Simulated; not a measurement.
BClH$_{4}$OSi

```yaml
atoms:
  - { symbol: O, position_ang: [-0.9361, 1.5651, -0.4559] }
  - { symbol: B, position_ang: [0.1390, 1.1057, 0.2036] }
  - { symbol: Si, position_ang: [0.4627, -0.9060, 0.2115] }
  - { symbol: Cl, position_ang: [-1.1702, -1.6335, -0.9283] }
  - { symbol: H, position_ang: [-1.4578, 0.8537, -0.8704] }
  - { symbol: H, position_ang: [0.8442, 1.9217, 0.7495] }
  - { symbol: H, position_ang: [0.4017, -1.5557, 1.5524] }
  - { symbol: H, position_ang: [1.7165, -1.3508, -0.4624] }
```

All numbers below come from an electronic-structure code, RKS B3LYP-D4/def2-SVP.

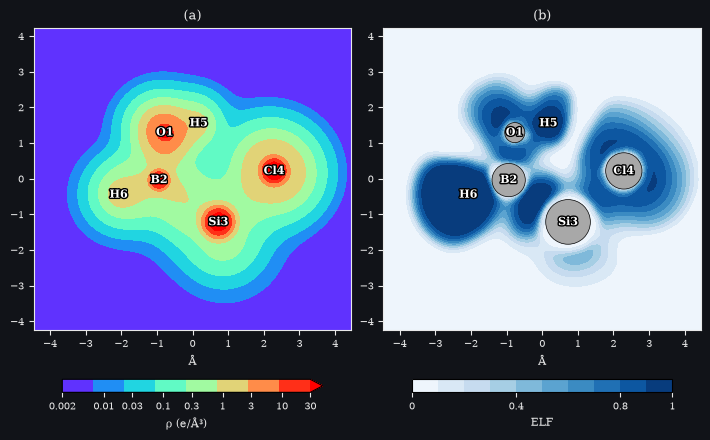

Figure 1. (a) electron density; (b) electron localisation function on the plane of atoms O1, B2 and H6. Grey discs cover the atomic cores in the ELF map.

Question: Describe what can be read from this map.

Answer: The section cuts through O, B, Si, Cl and H sites.
B–O (1.34 Å): ρ at the midpoint is about 2.2 e/Å³; the ELF peaks at about 0.90 between the atoms: a short, strongly polar bond.
Si–B (2.04 Å): ρ is about 0.81 e/Å³ halfway; the ELF peaks at about 1 between the atoms (a shared electron pair).
Si–Cl (2.12 Å): ρ at the midpoint is about 0.76 e/Å³; the ELF peaks at about 0.85 between the atoms: a shared but strongly polarised pair.
O–H (0.97 Å): the density is about 3.7 e/Å³ at the midpoint; the ELF climbs to about 1 towards the hydrogen, as it does in any bond to H (an ordinary covalent bond to hydrogen).
B–H (1.21 Å): the density is about 1.2 e/Å³ at the midpoint; the ELF climbs to about 1 towards the hydrogen: a covalent bond by its length.
The ELF also peaks beside Cl4 and O1, away from the bonds: lone-pair regions.

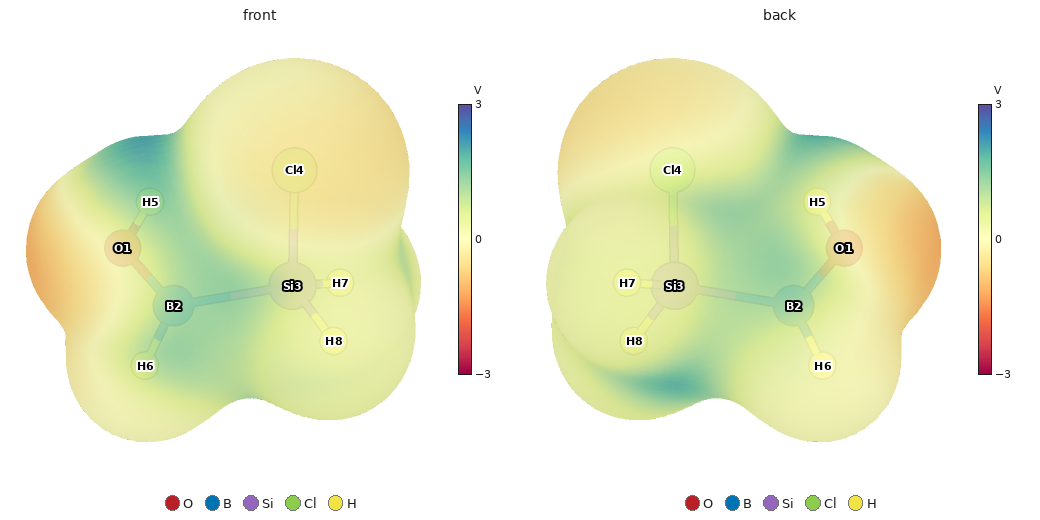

Figure 2. The electrostatic potential painted on the density surface at 0.002 e/bohr³, seen from the front and from behind; the colour scale runs from red (negative) to blue (positive).

Question: Where is the surface potential most negative and most positive?

Answer: The most negative region (about −1.1 V) lies over O1, the most positive (about +2.0 V) over H5. O1 is a likely acceptor of a hydrogen bond.

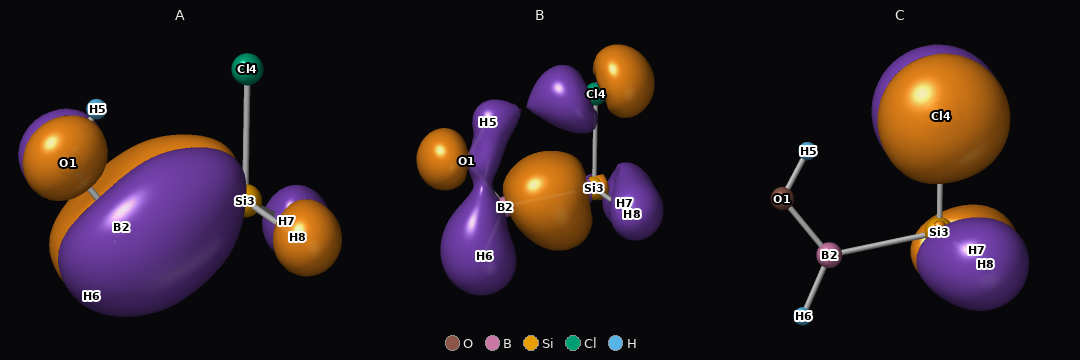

Figure 3. Three frontier orbitals at ±0.1 Å⁻³ᐟ² (orange and purple are the two phases), in no order.

Question: Order the three orbitals by energy and name them.

Answer: C is the HOMO−1 (−8.60 eV). By Hirshfeld shares it lies mainly on Cl4 (about 70 %), Si3 (about 10 %), H7 (about 10 %) and H8 (about 10 %); largely a lone pair of Cl4. B is the HOMO (−7.78 eV). Its weight (Hirshfeld) is mainly on Si3 (about 25 %), B2 (about 25 %), Cl4 (about 15 %), O1 (about 10 %) and H6 (about 10 %). A is the LUMO (−1.40 eV). It lies mainly on B2 (about 50 %), Si3 (about 20 %) and O1 (about 15 %).

Question: What is the HOMO–LUMO gap?

Answer: 6.38 eV between the orbital energies.

Timing: the B3LYP-D4/def2-SVP relaxation behind this (8 atoms in its input) took 27 s (wall time) on 2 threads of Arm Neoverse N1, with a peak memory of 0.16 GiB. Launch command: `dft run input.yaml --threads 2 --pin off --max-ram 3072MiB --backend cpu --events-out ev --progress --plain --runs-dir out`. The host was shared, so the time is rough. The program was a development build.
